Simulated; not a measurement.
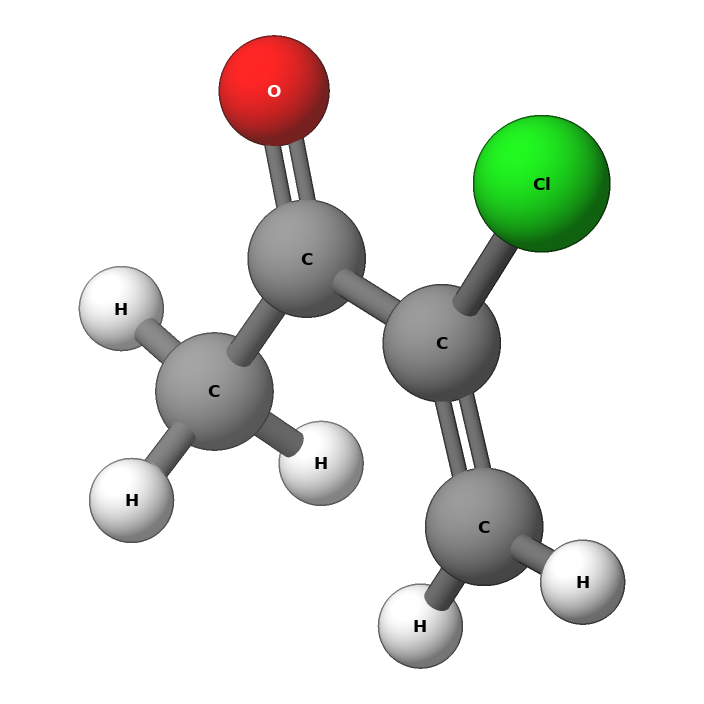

A ball-and-stick model of a molecule. Multiple sticks mark multiple bonds (one Kekulé form).

Which formula does it have?

Answer. C4H5ClO, 11 atoms: 4 carbon, 5 hydrogen, 1 chlorine and 1 oxygen.

Name some functional groups or characteristic bonds that it holds.

Answer. Among them: ketone, alkene, C–Cl bond.

More results for the same structure follow; atom numbers are the same in all pictures, views and colours differ. The geometry was computed by an optimisation with PBE0-D4/def2-TZVP. No frequency run is at hand to confirm it as a minimum.

Geometry

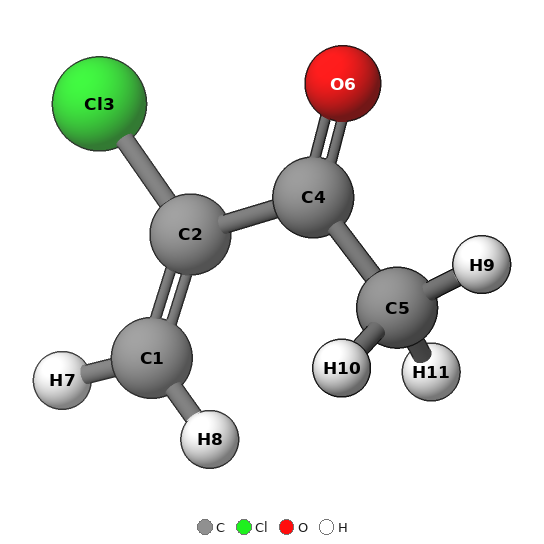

No frequency run is at hand to confirm it as a minimum.

Give the bond lengths.

| bond | length (Å) | order |
| --- | --- | --- |
| C1–C2 | 1.329 | double |
| C1–H7 | 1.082 | single |
| C1–H8 | 1.082 | single |
| C2–Cl3 | 1.719 | single |
| C2–C4 | 1.499 | single |
| C4–C5 | 1.506 | single |
| C4–O6 | 1.204 | double |
| C5–H9 | 1.088 | single |
| C5–H10 | 1.092 | single |
| C5–H11 | 1.092 | single |

Dipole moment

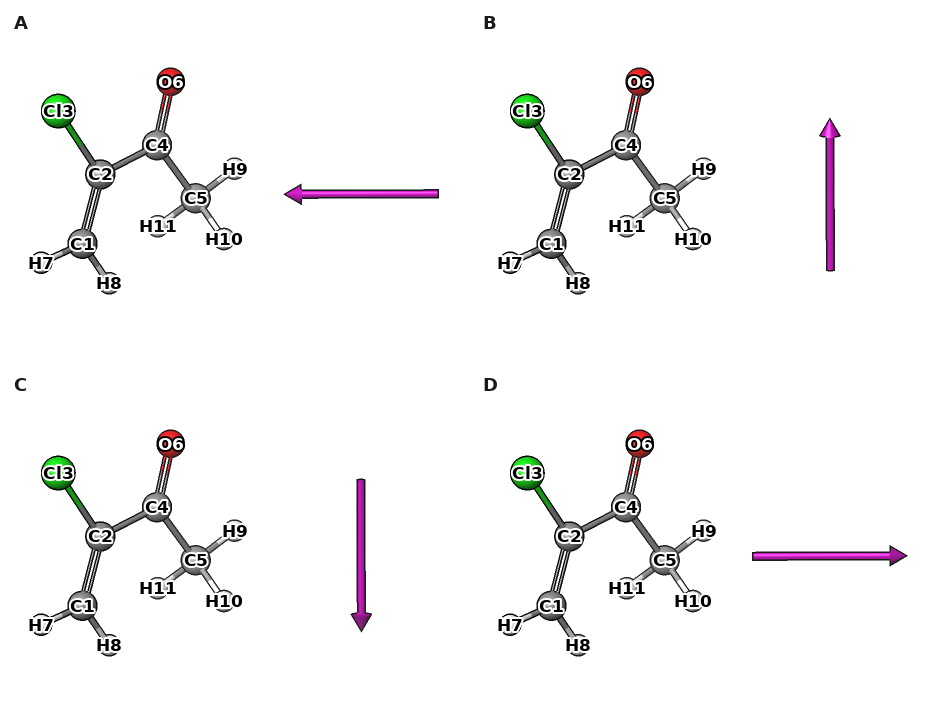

The same molecule four times, each with an arrow. No frequency run is at hand to confirm it as a minimum. Properties computed with RKS PBE-D4/def2-TZVPP.

Which arrow points along the dipole moment, from the negative to the positive end?

Answer. C. The dipole moment is 3.62 D; it points from the side of O6 to the side of H8 (the outermost atoms at the two ends).

Levels of theory compared

No frequency run is at hand to confirm it as a minimum. Program: an electronic-structure code.

At this fixed geometry, give HOMO energy (eV) at these levels: B3LYP-D4/def2-TZVPP; PBE-D4/def2-TZVPP; PBE0-D4/def2-TZVPP; r2SCAN-D4/def2-TZVPP; ωB97M-V/def2-TZVPP; ωB97X-V/def2-TZVPP.

```tsv
level	HOMO energy (eV)
B3LYP-D4/def2-TZVPP	−7.50
PBE-D4/def2-TZVPP	−6.09
PBE0-D4/def2-TZVPP	−7.75
r2SCAN-D4/def2-TZVPP	−6.42
ωB97M-V/def2-TZVPP	−10.05
ωB97X-V/def2-TZVPP	−10.17
```

Charges

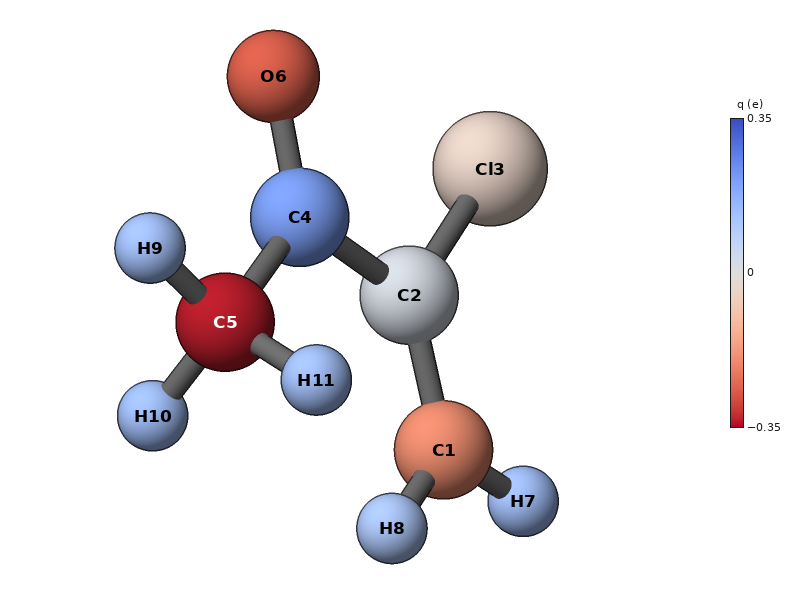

Atoms are coloured by their Mulliken charges. No frequency run is at hand to confirm it as a minimum. Level of theory: RKS ωB97M-V/def2-TZVPP.

Which atom carries the highest charge (most positive or least negative)?

Answer. C4 (0.20 e).

And the lowest?

Answer. C5 (−0.33 e).

List the Mulliken charges.

```csv
atom,value (e)
C1,−0.19
C2,0.02
Cl3,−0.04
C4,0.20
C5,−0.33
O6,−0.26
H7,0.12
H8,0.11
H9,0.12
H10,0.12
H11,0.12
```

Mulliken values depend strongly on the basis set and can even reverse the polarity of a bond.

Wall-clock times with 11 atoms in the input: PBE-D4/def2-TZVPP single point, 2.5 s; PBE0-D4/def2-TZVPP single point, 3.1 s; r2SCAN-D4/def2-TZVPP single point, 4.6 s; B3LYP-D4/def2-TZVPP single point, 4.9 s; wB97X-V/def2-TZVPP single point, 8 s; wB97M-V/def2-TZVPP single point, 12 s; PBE0-D4/def2-TZVP relaxation, 24 s. They ran on 4 threads of Arm Neoverse V2. Launch command: `dft run in.yaml --threads 4 --pin off --events-out ev --progress --plain --max-ram 10444MiB`. Each time covers all that its run computed. The hosts were shared, and the program was a development build.
